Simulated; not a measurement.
## Geometry relaxation of SiNH₈F (part 1 of 2)

System: SiNH₈F.
Method: UKS B3LYP-D4/6-31G.

The input holds or restrains some coordinates. It belongs to a series of runs on one base structure; here: pulled along the bonds that form and break, towards end B.

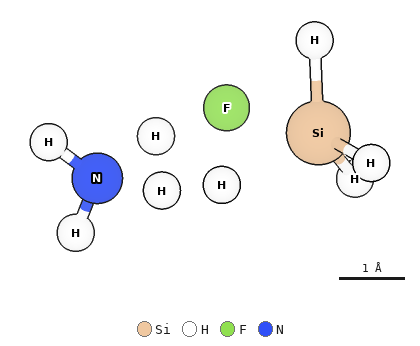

Fig. 1: The input geometry (ball-and-stick view, seen at a tilt).

Summary

- outcome: converged under the restraints of the input
- total energy: −12213.3496 eV
- mean-field energy: −12213.1604 eV
- largest force (length of the vector) at the end, held atoms and coordinates included: 2.220 eV/Å
- hardware: 1 thread of AMD EPYC (Zen 5), 128 GiB of memory available, shared host
- wall time: 31 s
- peak memory: 0.17 GiB

Input
```yaml
crystal:
  periodic: [false, false, false]
  atoms:
    - { symbol: Si, position_ang: [-0.6157, 0.9276, -1.2568] }
    - { symbol: H, position_ang: [0.0262, -0.7671, -0.7889] }
    - { symbol: H, position_ang: [-0.8952, 0.4327, -2.6295] }
    - { symbol: H, position_ang: [0.4914, 1.8492, -1.4413] }
    - { symbol: H, position_ang: [-1.9396, 1.2424, -0.7464] }
    - { symbol: H, position_ang: [0.2855, 0.2004, 1.2552] }
    - { symbol: F, position_ang: [-0.1386, 1.1681, 0.6736] }
    - { symbol: H, position_ang: [0.3623, -1.1389, 0.0575] }
    - { symbol: "N", position_ang: [0.677, -1.0709, 1.3604] }
    - { symbol: H, position_ang: [1.6536, -1.2042, 1.5648] }
    - { symbol: H, position_ang: [0.0931, -1.6392, 1.9517] }
magnetization:
  spin_polarized: true
basis:
  gaussian: { orbitals: "6-31G" }
hamiltonian:
  xc: b3lyp
  dispersion: d4
relax:
  f_tol: 0.15
  max_steps: 25
  restrain:
    - { distance: [0, 6], at: 1.68, k: 30.0 }
    - { distance: [5, 8], at: 1.02, k: 30.0 }
    - { distance: [7, 1], at: 0.62, k: 30.0 }
    - { distance: [0, 1], at: 2.72, k: 30.0 }
    - { distance: [5, 6], at: 2.18, k: 30.0 }
    - { distance: [7, 8], at: 2.32, k: 30.0 }
output:
  orbitals: {}
```

Command:
```bash
dft run input.yaml --threads 1 --pin off --max-ram 2048MiB --backend cpu --events-out ev --progress --plain --runs-dir out
```

What the program printed
```
The last accepted step is kept in [file] (removed where the run ends without a failure and the disk answers)
Engine: dft, x86_64-unknown-linux-gnu
Functional definition: B3LYP
  parameter a0 = 0.2
  parameter ax = 0.72
  parameter ac = 0.81
  exchange = (1 - a0 - ax)*slater_x + ax*b88_x + a0*exact_x
  correlation = (1 - ac)*vwn_rpa_c + ac*lyp_c
660 factors; integrals over basis functions are off by at most 4.4e-4 eV
mean field evaluation 1: about -12206.1740 eV, gradient 3.7e1 eV
mean field evaluation 2: about -12198.1857 eV, gradient 5.5e1 eV
mean field evaluation 4: about -12211.1416 eV, gradient 3.7e0 eV
mean field evaluation 8: about -12211.1832 eV, gradient 1.2e-2 eV
mean field -12211.18322426 eV, -448.7527064545 hartree, gradient 4.0e-5 eV, S^2 0.000000; 0 other end points of the search recorded, 0 dependent functions left out
the calculation of the forces begins
reference -12211.18345317 eV, -448.7527148664 hartree; 19, 19 occupied and 28, 28 virtual orbitals, 660 factors
relax step   1: F+E_penalty+E_count = -12211.42499995 eV  Δ(F+E_penalty+E_count) = +0.000e0 eV  max|allowed force component| = 2.440e0 eV/Å  E_restraint = 44.40020868 eV  max|allowed force component, restraints' pulls added| = 3.543e1 eV/Å  Δτ_max = 0.0000 Å  (24 SCF iters, accepted)
  distance Si 0 - F 6 = 2.0030 Å
  distance H 5 - N 8 = 1.3344 Å
  distance H 7 - H 1 = 0.9837 Å
  distance Si 0 - H 1 = 1.8716 Å
  distance H 5 - F 6 = 1.2061 Å
  distance H 7 - N 8 = 1.3421 Å
these checks for a lower state are left out or cut short: starts, cluster_reference, orbital_swaps, neighbouring_geometries, increment
660 factors; integrals over basis functions are off by at most 7.0e-4 eV
mean field evaluation 16: about -12210.7236 eV, gradient 5.5e-2 eV
mean field -12210.71704775 eV, -448.7355747835 hartree, gradient 1.9e-5 eV, S^2 0.000000; 0 other end points of the search recorded, 0 dependent functions left out
[... from here on the field's lines of each further geometry are left out, up to the last ...]
relax step   2: F+E_penalty+E_count = -12210.93455117 eV  Δ(F+E_penalty+E_count) = +4.904e-1 eV  max|allowed force component| = 3.980e0 eV/Å  E_restraint = 17.52596280 eV  max|allowed force component, restraints' pulls added| = 2.177e1 eV/Å  Δτ_max = 0.1946 Å  (33 SCF iters, accepted)
relax step   3: F+E_penalty+E_count = -12210.60944947 eV  Δ(F+E_penalty+E_count) = +3.251e-1 eV  max|allowed force component| = 8.385e0 eV/Å  E_restraint = 4.20572955 eV  max|allowed force component, restraints' pulls added| = 1.096e1 eV/Å  Δτ_max = 0.1948 Å  (33 SCF iters, accepted)
relax step   4: F+E_penalty+E_count = -12211.22092318 eV  Δ(F+E_penalty+E_count) = -6.115e-1 eV  max|allowed force component| = 4.093e0 eV/Å  E_restraint = 0.41811559 eV  max|allowed force component, restraints' pulls added| = 3.672e0 eV/Å  Δτ_max = 0.1923 Å  (29 SCF iters, accepted)
relax step   5: F+E_penalty+E_count = -12212.06604900 eV  Δ(F+E_penalty+E_count) = -8.451e-1 eV  max|allowed force component| = 1.914e0 eV/Å  E_restraint = 0.13448484 eV  max|allowed force component, restraints' pulls added| = 1.100e0 eV/Å  Δτ_max = 0.1998 Å  (27 SCF iters, accepted)
relax step   6: F+E_penalty+E_count = -12212.65167962 eV  Δ(F+E_penalty+E_count) = -5.856e-1 eV  max|allowed force component| = 1.825e0 eV/Å  E_restraint = 0.12137083 eV  max|allowed force component, restraints' pulls added| = 7.294e-1 eV/Å  Δτ_max = 0.1951 Å  (26 SCF iters, accepted)
relax step   7: F+E_penalty+E_count = -12213.03241607 eV  Δ(F+E_penalty+E_count) = -3.807e-1 eV  max|allowed force component| = 1.931e0 eV/Å  E_restraint = 0.10341484 eV  max|allowed force component, restraints' pulls added| = 4.195e-1 eV/Å  Δτ_max = 0.1950 Å  (26 SCF iters, accepted)
relax step   8: F+E_penalty+E_count = -12213.19237087 eV  Δ(F+E_penalty+E_count) = -1.600e-1 eV  max|allowed force component| = 1.200e0 eV/Å  E_restraint = 0.14303924 eV  max|allowed force component, restraints' pulls added| = 1.603e0 eV/Å  Δτ_max = 0.1945 Å  (26 SCF iters, accepted)
relax step   9: F+E_penalty+E_count = -12213.16641986 eV  Δ(F+E_penalty+E_count) = +2.595e-2 eV  max|allowed force component| = 2.111e0 eV/Å  E_restraint = 0.08673478 eV  max|allowed force component, restraints' pulls added| = 4.712e-1 eV/Å  Δτ_max = 0.2000 Å  (26 SCF iters, accepted)
relax step  10: F+E_penalty+E_count = -12213.20558971 eV  Δ(F+E_penalty+E_count) = -3.917e-2 eV  max|allowed force component| = 5.259e-1 eV/Å  E_restraint = 0.24502901 eV  max|allowed force component, restraints' pulls added| = 2.646e0 eV/Å  Δτ_max = 0.1898 Å  (26 SCF iters, rejected (line search))
relax step  11: F+E_penalty+E_count = -12213.18185106 eV  Δ(F+E_penalty+E_count) = -1.543e-2 eV  max|allowed force component| = 2.087e0 eV/Å  E_restraint = 0.08819531 eV  max|allowed force component, restraints' pulls added| = 2.666e-1 eV/Å  Δτ_max = 0.0948 Å  (23 SCF iters, accepted)
relax step  12: F+E_penalty+E_count = -12213.20406537 eV  Δ(F+E_penalty+E_count) = -2.221e-2 eV  max|allowed force component| = 1.973e0 eV/Å  E_restraint = 0.09872199 eV  max|allowed force component, restraints' pulls added| = 1.474e-1 eV/Å  Δτ_max = 0.0976 Å  (23 SCF iters, accepted)
relax step  13: F+E_penalty+E_count = -12213.21949389 eV  Δ(F+E_penalty+E_count) = -1.543e-2 eV  max|allowed force component| = 2.065e0 eV/Å  E_restraint = 0.10206772 eV  max|allowed force component, restraints' pulls added| = 2.918e-1 eV/Å  Δτ_max = 0.1476 Å  (22 SCF iters, accepted)
relax step  14: F+E_penalty+E_count = -12213.26638561 eV  Δ(F+E_penalty+E_count) = -4.689e-2 eV  max|allowed force component| = 1.056e0 eV/Å  E_restraint = 0.17586853 eV  max|allowed force component, restraints' pulls added| = 1.787e0 eV/Å  Δτ_max = 0.1950 Å  (25 SCF iters, rejected (line search))
relax step  15: F+E_penalty+E_count = -12213.23703687 eV  Δ(F+E_penalty+E_count) = -1.754e-2 eV  max|allowed force component| = 2.099e0 eV/Å  E_restraint = 0.09815910 eV  max|allowed force component, restraints' pulls added| = 1.762e-1 eV/Å  Δτ_max = 0.0975 Å  (23 SCF iters, accepted)
relax step  16: F+E_penalty+E_count = -12213.25600243 eV  Δ(F+E_penalty+E_count) = -1.897e-2 eV  max|allowed force component| = 2.097e0 eV/Å  E_restraint = 0.09708218 eV  max|allowed force component, restraints' pulls added| = 1.028e-1 eV/Å  Δτ_max = 0.0974 Å  (22 SCF iters, accepted)
relax step  17: F+E_penalty+E_count = -12213.28131629 eV  Δ(F+E_penalty+E_count) = -2.531e-2 eV  max|allowed force component| = 2.029e0 eV/Å  E_restraint = 0.10161263 eV  max|allowed force component, restraints' pulls added| = 2.309e-1 eV/Å  Δτ_max = 0.1460 Å  (23 SCF iters, accepted)
relax step  18: F+E_penalty+E_count = -12213.33762445 eV  Δ(F+E_penalty+E_count) = -5.631e-2 eV  max|allowed force component| = 5.576e-1 eV/Å  E_restraint = 0.21491456 eV  max|allowed force component, restraints' pulls added| = 2.723e0 eV/Å  Δτ_max = 0.1958 Å  (23 SCF iters, rejected (line search))
relax step  19: F+E_penalty+E_count = -12213.29472477 eV  Δ(F+E_penalty+E_count) = -1.341e-2 eV  max|allowed force component| = 2.071e0 eV/Å  E_restraint = 0.09984359 eV  max|allowed force component, restraints' pulls added| = 2.041e-1 eV/Å  Δτ_max = 0.0979 Å  (23 SCF iters, accepted)
relax step  20: F+E_penalty+E_count = -12213.31940410 eV  Δ(F+E_penalty+E_count) = -2.468e-2 eV  max|allowed force component| = 1.745e0 eV/Å  E_restraint = 0.11722805 eV  max|allowed force component, restraints' pulls added| = 6.929e-1 eV/Å  Δτ_max = 0.0975 Å  (23 SCF iters, accepted)
relax step  21: F+E_penalty+E_count = -12213.32807379 eV  Δ(F+E_penalty+E_count) = -8.670e-3 eV  max|allowed force component| = 2.347e0 eV/Å  E_restraint = 0.08665717 eV  max|allowed force component, restraints' pulls added| = 3.827e-1 eV/Å  Δτ_max = 0.1498 Å  (26 SCF iters, accepted)
relax step  22: F+E_penalty+E_count = -12213.33957738 eV  Δ(F+E_penalty+E_count) = -1.150e-2 eV  max|allowed force component| = 2.200e0 eV/Å  E_restraint = 0.09132530 eV  max|allowed force component, restraints' pulls added| = 2.363e-1 eV/Å  Δτ_max = 0.1422 Å  (23 SCF iters, accepted)
the calculation of the forces begins
reference -12213.16036886 eV, -448.8253651780 hartree; 19, 19 occupied and 28, 28 virtual orbitals, 660 factors
relax step  23: F+E_penalty+E_count = -12213.34936381 eV  Δ(F+E_penalty+E_count) = -9.786e-3 eV  max|allowed force component| = 2.137e0 eV/Å  E_restraint = 0.09326578 eV  max|allowed force component, restraints' pulls added| = 3.680e-2 eV/Å  Δτ_max = 0.0431 Å  (23 SCF iters, accepted)
  distance Si 0 - F 6 = 1.6958 Å
  distance H 5 - N 8 = 1.0139 Å
  distance H 7 - H 1 = 0.6966 Å
  distance Si 0 - H 1 = 2.7271 Å
  distance H 5 - F 6 = 2.1774 Å
  distance H 7 - N 8 = 2.3226 Å
660 factors; integrals over basis functions are off by at most 9.1e-4 eV
mean field evaluation 160: about -12213.1601 eV, gradient 3.9e-4 eV
```

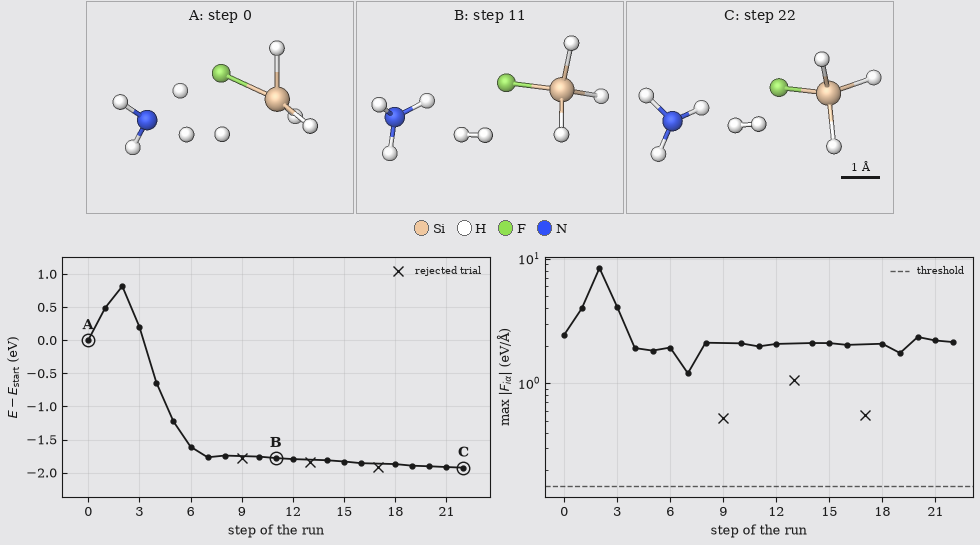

Fig. 2: Frames of the restrained relaxation (ball-and-stick view, seen at a tilt) above the curves, on which the letters mark them (the first geometry is step 0 here and step 1 in the log).

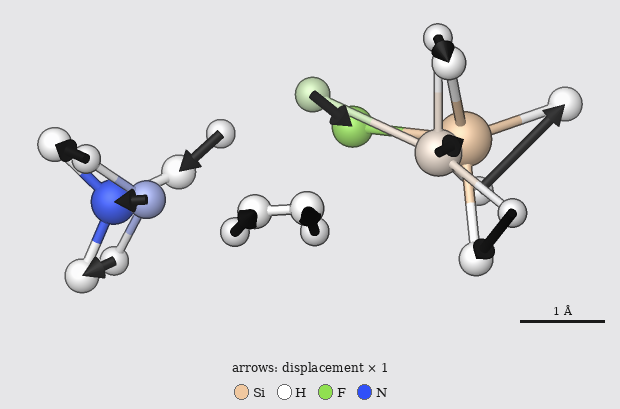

Fig. 3: Start (faint) and end (solid) with the displacements as black arrows, at true length (ball-and-stick view, seen at a tilt). The two geometries are laid on each other by the best rigid fit. After 22 geometry steps the energy has fallen by 1.924 eV. Largest force component: 2.4 eV/Å at the start, 2.1 eV/Å at the end. The line search rejected the trial steps at points 9, 13, 17 (counted from 0) and went back. The largest move after the best rigid fit is that of H5, 1.47 Å. Largest moves by element: H 1.47 Å, F 0.67 Å, Si 0.49 Å, N 0.42 Å. Among the contacts that change: H6–N9 1.334 → 1.014 Å, Si1–F7 2.003 → 1.696 Å, H2–H8 0.984 → 0.697 Å, Si1–H5 1.453 → 1.501 Å. New bonds form: H2–H8 (0.98 → 0.70 Å), H6–N9 (1.33 → 1.01 Å). Among the angles that change: H3–Si1–F7 167.2° → 109.6°, H4–Si1–F7 82.2° → 109.6°, H5–Si1–F7 81.5° → 106.2°. (Atoms are counted from 1 in the order of the input.)

```
mean field -12213.16011433 eV, -448.8253558245 hartree, gradient 3.5e-5 eV, S^2 0.000000; 1 other end points of the search recorded, 0 dependent functions left out
the calculation of the forces begins
reference -12213.16036886 eV, -448.8253651780 hartree; 19, 19 occupied and 28, 28 virtual orbitals, 660 factors
Total energy: -12213.34961834 eV, -448.8323199681 hartree
Atom 0 at    -0.930917     1.315922    -1.193753 Å, force    -0.172786     0.208106    -0.466822 eV/Å
Atom 1 at     0.702462    -0.867183    -1.251979 Å, force    -0.271545     0.537706    -2.136986 eV/Å
Atom 2 at    -1.574196     0.082925    -1.739382 Å, force    -0.001269    -0.004067    -0.000066 eV/Å
Atom 3 at     0.409741     1.557078    -1.807692 Å, force     0.004512    -0.001243     0.000993 eV/Å
Atom 4 at    -1.819879     2.501003    -1.433382 Å, force    -0.002370     0.004585     0.000427 eV/Å
Atom 5 at     0.274899    -0.375803     1.601002 Å, force     0.054590    -0.090199    -0.016408 eV/Å
Atom 6 at    -0.769758     1.177465     0.488726 Å, force     0.083499    -0.094664     0.513405 eV/Å
Atom 7 at     0.824419    -1.081675    -0.600554 Å, force     0.397023    -0.706359     2.064521 eV/Å
Atom 8 at     0.820545    -1.222397     1.717774 Å, force    -0.072354     0.110114     0.065517 eV/Å
Atom 9 at     1.743561    -1.085722     2.101865 Å, force     0.003284     0.026968    -0.009233 eV/Å
Atom 10 at     0.319121    -2.001515     2.117675 Å, force    -0.022584     0.009053    -0.015347 eV/Å
Dipole moment:    -0.079621     0.095438    -0.094038 e Å
```

Trajectory as extended XYZ (Å, eV, eV/Å), 20 of the 23 frames kept, from step=1 to step=23
```
11
Properties=species:S:1:pos:R:3:forces:R:3 step=1 energy=-12211.42500
Si   -0.6157    0.9276   -1.2568    0.6552  -1.5069   0.6389
H     0.0262   -0.7671   -0.7889   -0.7404   1.1827  -1.2782
H    -0.8952    0.4327   -2.6295   -0.0610  -0.3749  -0.5811
H     0.4914    1.8492   -1.4413    0.4919   0.7055  -0.2858
H    -1.9396    1.2424   -0.7464   -0.8097   0.3421   0.1126
H     0.2855    0.2004    1.2552    0.5127  -1.5257   0.1366
F    -0.1386    1.1681    0.6736    0.1768  -0.2042   0.5214
H     0.3623   -1.1389    0.0575    0.6841  -0.1871   2.4403
N     0.6770   -1.0709    1.3604   -1.0858   2.0302  -1.8664
H     1.6536   -1.2042    1.5648    0.4963  -0.1034  -0.0277
H     0.0931   -1.6392    1.9517   -0.3199  -0.3582   0.1893
11
Properties=species:S:1:pos:R:3:forces:R:3 step=2 energy=-12210.93455
Si   -0.6598    1.0767   -1.2604    0.6415  -0.7946   0.9454
H     0.0904   -0.9470   -0.7517   -1.4282   1.1885  -3.9795
H    -0.8950    0.4350   -2.6273    0.2384  -0.5470   0.3353
H     0.5072    1.8740   -1.4472    0.8680   1.2590  -0.7634
H    -1.9679    1.2568   -0.7391   -1.7327   0.6682  -0.0202
H     0.3442    0.0629    1.3294    1.0701  -2.8772   0.7812
F    -0.1996    1.2721    0.5571    0.0767  -0.8000  -0.4315
H     0.3211   -1.1493   -0.1149    1.0921  -0.7972   3.2190
N     0.6968   -1.0172    1.4987   -1.0540   2.7745  -0.7965
H     1.6736   -1.2109    1.5815    0.5056   0.0878   0.2584
H     0.0891   -1.6530    1.9743   -0.2775  -0.1619   0.4519
11
Properties=species:S:1:pos:R:3:forces:R:3 step=3 energy=-12210.60945
Si   -0.6953    1.2094   -1.2557    0.3241  -0.8635  -0.4202
H     0.1102   -1.0584   -0.8050   -2.8069   1.8527  -8.3850
H    -0.8875    0.4253   -2.6096    0.3581  -0.3068   0.9844
H     0.5240    1.9004   -1.4641    1.0622   1.5480  -1.1484
H    -2.0039    1.2717   -0.7414   -2.2852   0.7979  -0.2114
H     0.4148   -0.0815    1.4395   -0.6258   2.0688  -0.3248
F    -0.2623    1.3748    0.4350    0.5136  -1.1110   0.7642
H     0.3027   -1.2014   -0.2480    2.6387  -1.8894   7.7082
N     0.7258   -0.9676    1.6705    0.6343  -1.8997   0.6494
H     1.6867   -1.2127    1.5911    0.3753  -0.0082   0.1178
H     0.0848   -1.6601    1.9880   -0.1883  -0.1887   0.2660
11
Properties=species:S:1:pos:R:3:forces:R:3 step=4 energy=-12211.22092
Si   -0.7267    1.3118   -1.2700    0.0569  -0.9303  -1.1313
H     0.1133   -1.1803   -0.9292   -1.2041   0.3136  -4.0934
H    -0.8717    0.4130   -2.5648    0.3295  -0.1249   1.0623
H     0.5382    1.9653   -1.5192    0.4870   1.3604  -1.1065
H    -2.0766    1.3172   -0.7735   -1.6741   0.8760  -0.5187
H     0.4473   -0.1074    1.5313   -0.4789   1.4581  -0.3778
F    -0.3002    1.4477    0.3708    0.7811  -1.1552   1.6632
H     0.3066   -1.2529   -0.2996    1.1671  -0.4151   3.8302
N     0.7732   -0.9709    1.8568    0.4682  -1.3977   0.4745
H     1.7073   -1.2458    1.5981   -0.1402  -0.0335   0.1351
H     0.0893   -1.6976    1.9994    0.2075   0.0487   0.0622
11
Properties=species:S:1:pos:R:3:forces:R:3 step=6 energy=-12212.65168
Si   -0.7377    1.3435   -1.2804   -0.2575   0.4176  -0.4878
H     0.1169   -1.2328   -0.9799   -0.4295  -0.1907  -1.8248
H    -0.7783    0.2621   -2.3618    0.2235  -0.1076   0.7294
H     0.3914    2.2362   -1.7447   -0.6289   0.3395  -0.3057
H    -2.2038    1.5996   -1.0119    0.1715   0.5479  -0.5428
H     0.5099   -0.1367    1.7308   -0.0092  -0.0034  -0.0268
F    -0.2771    1.3324    0.3593    0.3824  -0.9460   0.5146
H     0.3000   -1.2296   -0.3023    0.5141  -0.0861   1.7912
N     0.8268   -1.0659    1.9628   -0.0047   0.0276   0.0299
H     1.7370   -1.3283    1.6126   -0.2198  -0.0681   0.1196
H     0.1149   -1.7805    2.0158    0.2582   0.0694   0.0032
```
